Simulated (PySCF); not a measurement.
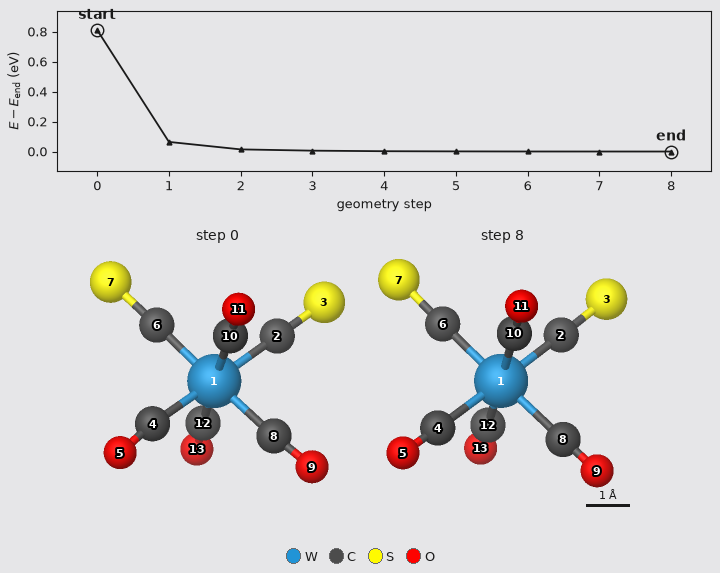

First and last geometry of a relaxation of WC₆S₂O₄, with the history of the run. Style: ball-and-stick. Shown from a free direction.

The start comes from GFN2-xTB. Its atoms were then displaced at random by about 0.03 Å.

The calculation used PySCF, PBE0-D3(BJ)/def2-SVP geometry optimisation, gas phase. 

> Read the history and describe the run.

It converged. After 8 geometry steps the energy has fallen by 0.811 eV. The largest move after the best rigid fit is that of S3, 0.14 Å. Largest moves by element: S 0.14 Å, O 0.14 Å, C 0.13 Å, W 0.09 Å. Near-neighbour distances that change, for instance: W1–C12 1.931 → 2.078 Å, W1–C8 2.030 → 2.110 Å, W1–C4 2.040 → 2.110 Å, W1–C6 1.962 → 2.024 Å. Bond angles that change, for instance: W1–C4–O5 173.7° → 179.1°, C8–W1–C10 86.2° → 90.9°, C2–W1–C4 175.2° → 179.3°. Cost: 5.9 min on 1 thread of Arm Neoverse V1, with other jobs on the host.
